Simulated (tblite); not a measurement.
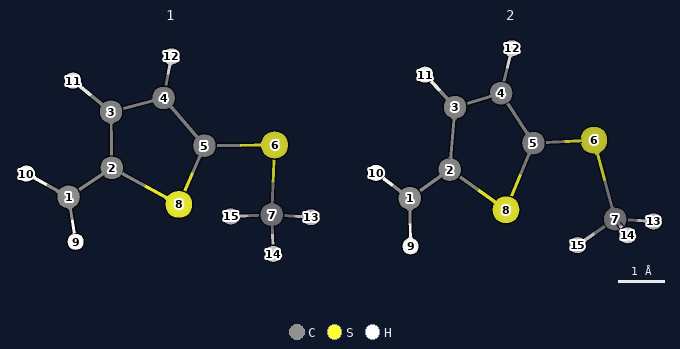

Two geometries of C₆H₇S₂ (multiplicity 2), drawn at one scale. One is the start of a relaxation, the other its converged end. The picture is a ball-and-stick view, seen from a free direction.

These are results of GFN2-xTB geometry optimisation, gas phase in tblite, not measurements. 

**Which of the two is the end point?**

Structure 2 is the relaxed one. The largest move after the best rigid fit is that of S6, 0.83 Å. By element the largest moves are S 0.83 Å, H 0.75 Å, C 0.46 Å. Among the contacts that change: C1–C2 1.409 → 1.353 Å, C2–C3 1.369 → 1.416 Å, C3–C4 1.422 → 1.378 Å, C5–S8 1.698 → 1.741 Å. Among the angles between lasting bonds that change: H13–C7–H14 107.5° → 110.5°, S6–C7–H13 109.0° → 106.4°, C3–C4–C5 111.1° → 113.7°. Groups turn about C5–S6 by about 55°. Over 90 geometry steps the energy falls by 26.7 kJ/mol.

Timing: the GFN2-xTB geometry optimisation behind this (15 atoms in its input) needed 0.69 s (wall time) on one thread of Arm Neoverse V1, with a peak memory of 0.18 GiB. The host was shared with other jobs.
